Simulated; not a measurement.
# YP: crystal structure

YP, cubic, space group Pm3̄m (No. 221); a = 3.401 Å. Cell and atoms were relaxed with LDA.

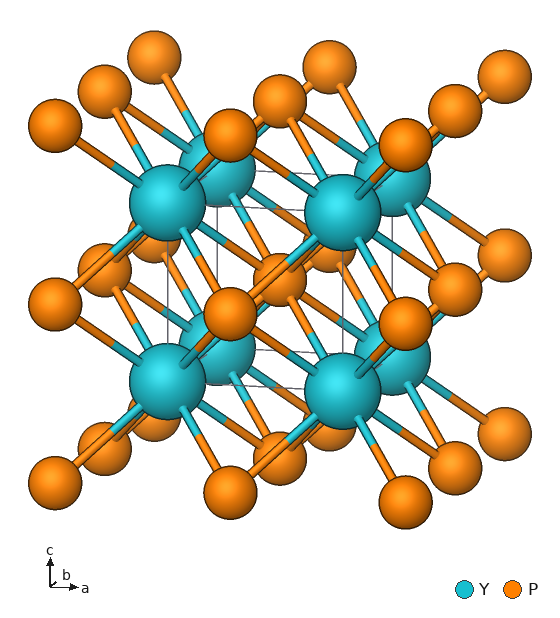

Atoms beyond the cell are drawn where they complete the neighbours of those inside.

## Questions

1. By how many P atoms is Y surrounded, and in which shape?
2. And seen from P: to which atoms is it bound?
3. Which formula do these two numbers give?

## Answers

1. Eight P, at the corners of a regular cube, 2.95 Å away.
2. To eight Y.
3. Each Y has 8 bonds to P and each P has 8 to Y, so there is 8/8 = 1 P for each Y: YP.

The structure was constructed for the calculation and doesn't come from an experiment.

Cost of the run (cell relaxation, LDA, YP, 2 atoms, k-mesh 12×12×12, cutoff 420 eV): 5.5 s of wall time on 2 threads of Arm Neoverse V1, shared host.
